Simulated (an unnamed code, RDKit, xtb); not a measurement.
# C2H10ClPSi2: which of the isomers drawn lies lowest?, part 2 of 2

Which of a sample of isomers of C2H10ClPSi2 is the most stable in the gas at 298.15 K, and what are its properties? The sample is small against all isomers, and the most stable one of this formula need not be in it.

xtb, the unnamed code and PySCF; isolated molecules.

## (10) c143d at MP2/def2-TZVPP

The input, input.yaml:

```yaml
crystal:
  periodic: [false, false, false]
  atoms:
    - {symbol: C, position_ang: [-2.366483, -0.484232, -1.513578]}
    - {symbol: C, position_ang: [-1.093520, -1.126743, -0.942040]}
    - {symbol: Cl, position_ang: [0.756621, -2.142429, 1.498237]}
    - {symbol: P, position_ang: [-0.899823, 1.130157, 1.624480]}
    - {symbol: Si, position_ang: [-0.940016, -1.036237, 0.937006]}
    - {symbol: Si, position_ang: [1.310479, 1.633017, 1.369178]}
    - {symbol: H, position_ang: [-2.403607, -0.584861, -2.610352]}
    - {symbol: H, position_ang: [-3.277327, -0.956407, -1.110195]}
    - {symbol: H, position_ang: [-2.422998, 0.590641, -1.278235]}
    - {symbol: H, position_ang: [-0.190823, -0.666274, -1.380665]}
    - {symbol: H, position_ang: [-1.041930, -2.197181, -1.209670]}
    - {symbol: H, position_ang: [-2.108563, -1.676523, 1.604249]}
    - {symbol: H, position_ang: [-0.828105, 0.833511, 3.019747]}
    - {symbol: H, position_ang: [1.634237, 1.508203, -0.081397]}
    - {symbol: H, position_ang: [1.491123, 3.054832, 1.781240]}
    - {symbol: H, position_ang: [2.228024, 0.772677, 2.165416]}
basis:
  gaussian:
    orbitals: def2-TZVPP
correlation:
  method: mp2
  frozen_orbitals: {Cl: 5, C: 1, H: 0, Si: 5, P: 5}
```

Started as:

```
$ dft run input.yaml --threads 4 --pin off --max-ram 7830MiB --events-out events.jsonl --progress --plain --runs-dir runs
```

Log:

```text
Warning: RAYON_NUM_THREADS=4 ignored (pool sized by the plan → 4); use --threads N
Functional definition: HF
  name "HF"
  exchange = exact_x
  correlation = 0
2117 factors; integrals over basis functions are off by at most 1.1e-3 eV
mean field evaluation 1: about -39719.3664 eV, gradient 3.3e1 eV
mean field evaluation 2: about -39719.7912 eV, gradient 3.3e1 eV
mean field evaluation 4: about -39723.4374 eV, gradient 4.1e0 eV
mean field evaluation 8: about -39723.5189 eV, gradient 2.5e-1 eV
mean field evaluation 16: about -39723.5193 eV, gradient 1.7e-6 eV
mean field -39723.51927085 eV, -1459.8124076353 hartree, gradient 1.6e-6 eV, S^2 0.000000; 0 other end points of the search recorded, 0 dependent functions left out
22 core orbitals not correlated: weight in the atoms' cores, before any rotation towards them, 1.000 or more for the frozen orbitals, at most 0.000 for the correlated occupied ones
reference -39723.51927085 eV, -1459.8124076353 hartree; 19, 19 occupied and 329, 329 virtual orbitals, 2117 factors
second order -25.84363740 eV of doubles, -0.00000000 eV of singles
Total energy: -39749.36290825 eV, -1460.7621437922 hartree
```

Wall time 11 s (4 threads of Arm Neoverse V1, shared host); peak memory 1.3 GiB.

## (11) c663b at CCSD(T)/def2-SVP

The input, input.yaml:

```yaml
crystal:
  periodic: [false, false, false]
  atoms:
    - symbol: C
      position_ang: [-1.479115, 1.888900, -0.230584]
    - symbol: C
      position_ang: [-0.460582, 2.170831, 0.882740]
    - symbol: Cl
      position_ang: [1.815619, 0.307938, -0.489633]
    - symbol: P
      position_ang: [2.281671, 1.516180, 2.778126]
    - symbol: Si
      position_ang: [0.739013, 0.756732, 1.268890]
    - symbol: Si
      position_ang: [-0.321000, -1.252643, 1.907742]
    - symbol: H
      position_ang: [-2.114917, 2.768413, -0.421859]
    - symbol: H
      position_ang: [-2.146847, 1.050502, 0.027322]
    - symbol: H
      position_ang: [-0.974132, 1.629741, -1.174332]
    - symbol: H
      position_ang: [0.157622, 3.050093, 0.627743]
    - symbol: H
      position_ang: [-0.975111, 2.425615, 1.828138]
    - symbol: H
      position_ang: [-1.241546, -1.748939, 0.841855]
    - symbol: H
      position_ang: [0.716145, -2.291903, 2.173681]
    - symbol: H
      position_ang: [-1.112306, -1.034604, 3.157733]
    - symbol: H
      position_ang: [2.844849, 0.224315, 3.015701]
    - symbol: H
      position_ang: [1.374555, 1.424126, 3.883095]
basis:
  gaussian: {orbitals: def2-SVP}
correlation: {method: ccsd_t, frozen_orbitals: {Cl: 5, C: 1, H: 0, Si: 5, P: 5}}
```

Started as:

```
$ dft run input.yaml --threads 4 --pin off --max-ram 7830MiB --events-out events.jsonl --progress --plain --runs-dir runs
```

Log, cut to the lines that bear on the results:

```text
Warning: RAYON_NUM_THREADS=4 ignored (pool sized by the plan → 4); use --threads N
Functional definition: HF
  name "HF"
[...]
1465 factors; integrals over basis functions are off by at most 1.3e-3 eV
[...]
mean field -39707.74480293 eV, -1459.2327066316 hartree, gradient 1.8e-6 eV, S^2 0.000000; 0 other end points of the search recorded, 0 dependent functions left out
22 core orbitals not correlated: weight in the atoms' cores, before any rotation towards them, 1.000 or more for the frozen orbitals, at most 0.000 for the correlated occupied ones
reference -39707.74480293 eV, -1459.2327066316 hartree; 19, 19 occupied and 109, 109 virtual orbitals, 1465 factors
second order -20.20476389 eV of doubles, -0.00000000 eV of singles
cycle   1  -22.00213093 eV  change    -1.8e0 eV  update   1.1e-1
[...]
cycle   8  -22.75864222 eV  change   -1.9e-5 eV  update   4.1e-5
perturbative correction -0.66984268 eV, -0.0246162646 hartree
Total energy: -39731.17328783 eV, -1460.0936875714 hartree
```

Wall time 22 s (4 threads of Arm Neoverse V1, shared host); peak memory 1.1 GiB.

## (12) The ranking

Energies in kcal/mol from c143d; G adds the thermal terms to the CCSD(T)/def2-SVP + MP2/def2-TZVPP - MP2/def2-SVP energy. The columns left of the relaxed level are at the tight-binding geometries.

| label | SMILES | spin | GFN2-xTB | HF/STO-3G | r2SCAN-D4/def2-SVP | B3LYP/def2-SVP | HF/def2-SVP | MP2/def2-SVP | CCSD(T)/def2-SVP + MP2/def2-TZVPP - MP2/def2-SVP | G | share at equilibrium | T1 |
| --- | --- | --- | --- | --- | --- | --- | --- | --- | --- | --- | --- | --- |
| c143d | CC[Si@@H](Cl)[P@H][SiH3] | singlet | 0.0 | 0.0 | 0.0 | 0.0 | 0.0 | 0.0 | 0.0 | 0.0 | 100.0 % | 0.010 |
| c663b | CC[Si@]([SiH3])(P)Cl | singlet | 13.5 | 1.6 | 5.9 | 5.1 | 7.2 | 6.7 | 5.7 | 4.7 | < 0.1 % | 0.011 |
| c662d | [SiH3]CC[Si@H](P)Cl | singlet | 10.2 | 6.5 | 10.1 | 7.9 | 7.9 | 8.3 | 8.5 | 6.8 | < 0.1 % | 0.010 |
| c831a | CC[Si@H](P)[SiH2]Cl | singlet | 12.4 | 3.6 | 9.1 | 6.9 | 8.3 | 8.8 | 8.1 | 7.4 | < 0.1 % | 0.010 |

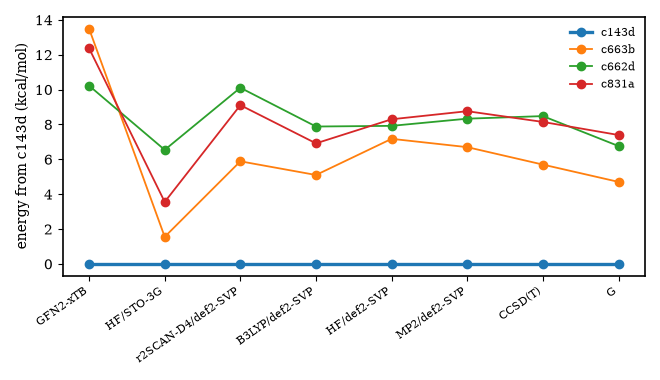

The finalists at each level, measured from c143d.

Lowest found: c143d, `CC[Si@@H](Cl)[P@H][SiH3]`, a singlet. Bond lengths: C1–C2 1.536 Å, C2–Si5 1.887 Å, Cl3–Si5 2.102 Å, P4–Si5 2.273 Å, P4–Si6 2.281 Å, C1–H7 1.102 Å, C1–H8 1.102 Å, C1–H9 1.102 Å, C2–H10 1.104 Å, C2–H11 1.105 Å, Si5–H12 1.490 Å, P4–H13 1.428 Å, Si6–H14 1.491 Å, Si6–H15 1.491 Å, Si6–H16 1.489 Å. Some angles: C1–C2–Si5 114.7°, C2–Si5–Cl3 107.8°, C2–Si5–P4 110.4°, Cl3–Si5–P4 114.0°, Si5–P4–Si6 101.1°, C1–C2–H10 110.8°, C1–C2–H11 110.7°, Si5–C2–H10 108.0°, Si5–C2–H11 106.5°, C2–C1–H7 111.1°.

```xyz
16

C    -2.3665   -0.4842   -1.5136
C    -1.0935   -1.1267   -0.9420
Cl    0.7566   -2.1424    1.4982
P    -0.8998    1.1302    1.6245
Si   -0.9400   -1.0362    0.9370
Si    1.3105    1.6330    1.3692
H    -2.4036   -0.5849   -2.6104
H    -3.2773   -0.9564   -1.1102
H    -2.4230    0.5906   -1.2782
H    -0.1908   -0.6663   -1.3807
H    -1.0419   -2.1972   -1.2097
H    -2.1086   -1.6765    1.6042
H    -0.8281    0.8335    3.0197
H     1.6342    1.5082   -0.0814
H     1.4911    3.0548    1.7812
H     2.2280    0.7727    2.1654
```

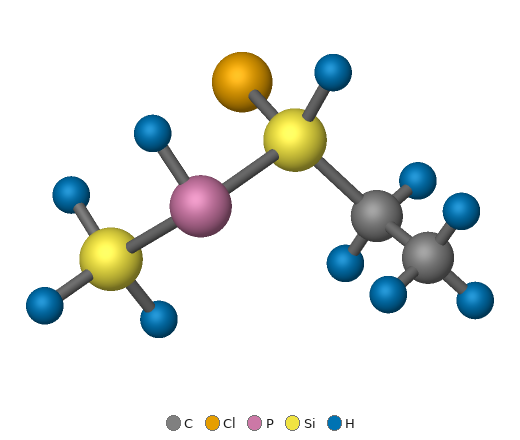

The lowest structure found, seen from a chosen angle (carbon grey, chlorine amber, phosphorus pink, silicon yellow, hydrogen blue).

## (13) Outcome

The summary covers parts 1 to 2.

```
                                 quantity                                                                     value
                   lowest structure found                                         CC[Si@@H](Cl)[P@H][SiH3], singlet
                            next finalist                   CC[Si@]([SiH3])(P)Cl, singlet, 4.7 kcal/mol higher in G
share at equilibrium, among the finalists                                                                   100.0 %
                                   funnel  35 starts, 35 minima at GFN2-xTB, 12 screening runs, 4 relaxed, 4 ranked
```

The lowest structure found is `CC[Si@@H](Cl)[P@H][SiH3]`. The margin of 4.7 kcal/mol over the next finalist is beyond the usual error of the last level; it says nothing of structures that weren't ranked. GFN2-xTB, HF/STO-3G, r2SCAN-D4/def2-SVP, B3LYP/def2-SVP, HF/def2-SVP and MP2/def2-SVP already put its bonding pattern lowest among the structures in one piece. 10 minima inside the window were never screened. Lowest found is not proven lowest: the search is finite, and each finalist counts with one conformer. Only 9 drawn patterns were tried, so whole families of isomers are missing, and the result ranks this sample alone.
